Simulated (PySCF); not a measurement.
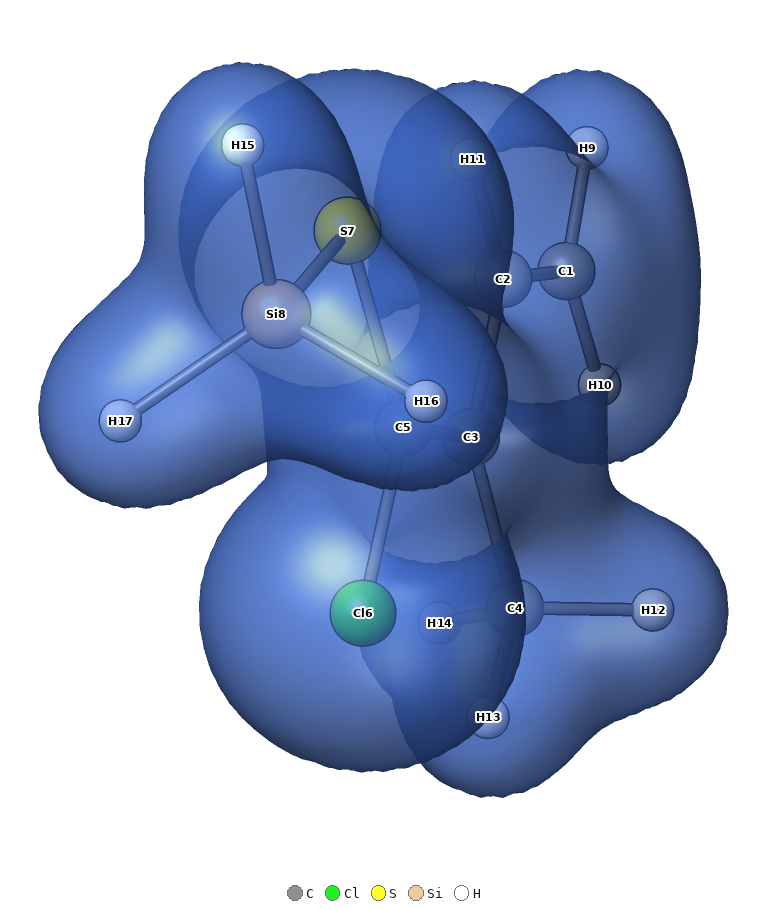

The picture shows: C5H9ClSSi (SMILES C=C/C(C)=C(/Cl)S[SiH3]). Isosurface of the electron density at 0.2 e/Å³ (blue), seen at an oblique angle.

Geometry: GFN2-xTB.

Level of theory: CAM-B3LYP/def2-SVPD, SCF density, gas phase (PySCF).

```yaml
atoms:
  - { symbol: C, position_ang: [-2.4129, 1.5956, 1.0058] }
  - { symbol: C, position_ang: [-1.1697, 1.1404, 0.8774] }
  - { symbol: C, position_ang: [-0.7730, -0.0149, 0.0941] }
  - { symbol: C, position_ang: [-1.8384, -0.7518, -0.6635] }
  - { symbol: C, position_ang: [0.5203, -0.3871, 0.0651] }
  - { symbol: Cl, position_ang: [1.0471, -1.7578, -0.8617] }
  - { symbol: S, position_ang: [1.7990, 0.4364, 0.9506] }
  - { symbol: Si, position_ang: [3.5923, -0.5670, 0.2586] }
  - { symbol: H, position_ang: [-2.6239, 2.4635, 1.6058] }
  - { symbol: H, position_ang: [-3.2595, 1.1322, 0.5299] }
  - { symbol: H, position_ang: [-0.3638, 1.6506, 1.3857] }
  - { symbol: H, position_ang: [-2.3337, -0.0721, -1.3552] }
  - { symbol: H, position_ang: [-1.4304, -1.5840, -1.2281] }
  - { symbol: H, position_ang: [-2.5839, -1.1352, 0.0317] }
  - { symbol: H, position_ang: [4.5936, 0.2157, 0.9669] }
  - { symbol: H, position_ang: [3.6755, -0.4015, -1.1846] }
  - { symbol: H, position_ang: [3.5543, -1.9512, 0.7049] }
```

> Which contacts does the surface bridge?

At this value the surface is in one piece. It bridges the sampled C–C (1.33 Å), C–Cl (1.74 Å), C–S (1.76 Å) and Si–S (2.17 Å) contacts, where the density stays above the isovalue. On the grid the lowest density along these lines, outside the cores, is 2.3 e/Å³ (C–C, 1.33 Å), 1.3 e/Å³ (C–Cl, 1.74 Å), 1.4 e/Å³ (C–S, 1.76 Å) and 0.6 e/Å³ (Si–S, 2.17 Å).

Timing: the TDDFT CAM-B3LYP/def2-SVPD run behind this (17 atoms in its input) took 2.5 min on one thread of Arm Neoverse N1, with a peak memory of 1.2 GiB. The host was shared, so the time is rough.
